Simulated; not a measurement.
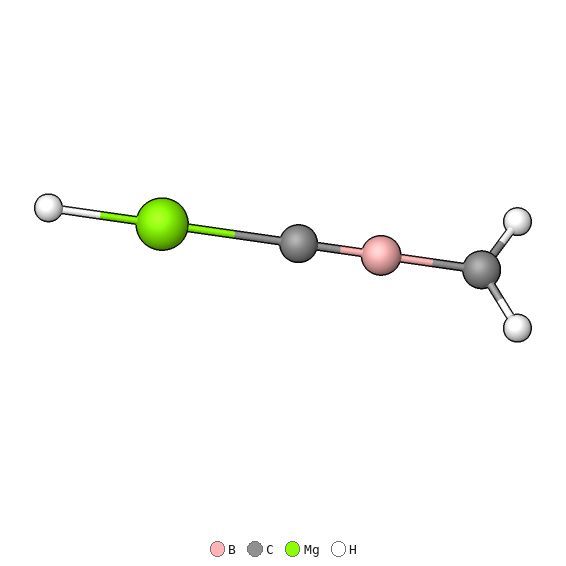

The structure as it stands in the input.

The calculation was set up as follows.

```yaml
crystal:
  periodic: [false, false, false]
  atoms:
    - {symbol: B, position_ang: [0.069544, 0.199629, 0.491477]}
    - {symbol: C, position_ang: [0.264831, 0.755098, 1.866358]}
    - {symbol: C, position_ang: [-0.090463, -0.256337, -0.636861]}
    - {symbol: Mg, position_ang: [-0.355140, -1.012212, -2.502693]}
    - {symbol: H, position_ang: [-0.531288, 1.252894, 2.358287]}
    - {symbol: H, position_ang: [1.200249, 0.653187, 2.354421]}
    - {symbol: H, position_ang: [-0.575547, -1.642901, -4.056314]}
basis:
  gaussian: {orbitals: def2-SVP}
hamiltonian: {xc: pbe, dispersion: d4}
relax: {f_tol: 0.03, max_steps: 250}
```

Command:

```sh
dft run in.yaml --threads 2 --pin off --events-out ev --progress --plain --max-ram 4352MiB
```

Output (its end):

```
mean field -8227.84405720 eV, -302.3676920691 hartree, gradient 1.2e-5 eV, S^2 0.000000; 2 other end points of the search recorded, 0 dependent functions left out
the calculation of the forces begins
reference -8227.84410487 eV, -302.3676938208 hartree; 16, 16 occupied and 59, 59 virtual orbitals, 823 factors
Total energy: -8227.96198240 eV, -302.3720257404 hartree
Atom 0 at     0.080212     0.229264     0.563714 Å, force     0.000337     0.000687     0.008165 eV/Å
Atom 1 at     0.268751     0.766313     1.898268 Å, force    -0.002128    -0.005978    -0.027171 eV/Å
Atom 2 at    -0.101215    -0.287799    -0.716739 Å, force     0.001916     0.005431     0.012301 eV/Å
Atom 3 at    -0.368767    -1.051479    -2.603796 Å, force     0.000337     0.001082     0.003425 eV/Å
Atom 4 at    -0.529075     1.292504     2.452182 Å, force    -0.005642     0.001348     0.002248 eV/Å
Atom 5 at     1.223087     0.685844     2.448717 Å, force     0.005242    -0.002402     0.002268 eV/Å
Atom 6 at    -0.590806    -1.685289    -4.167671 Å, force    -0.000062    -0.000168    -0.001235 eV/Å
Dipole moment:     0.031984     0.091021     0.224821 e Å
```

The run behind this (7 atoms in its input) needed 16 s (wall time) on 2 threads of Intel Xeon at 2.5 GHz. The host was shared, so the time is rough. The program was a development build.
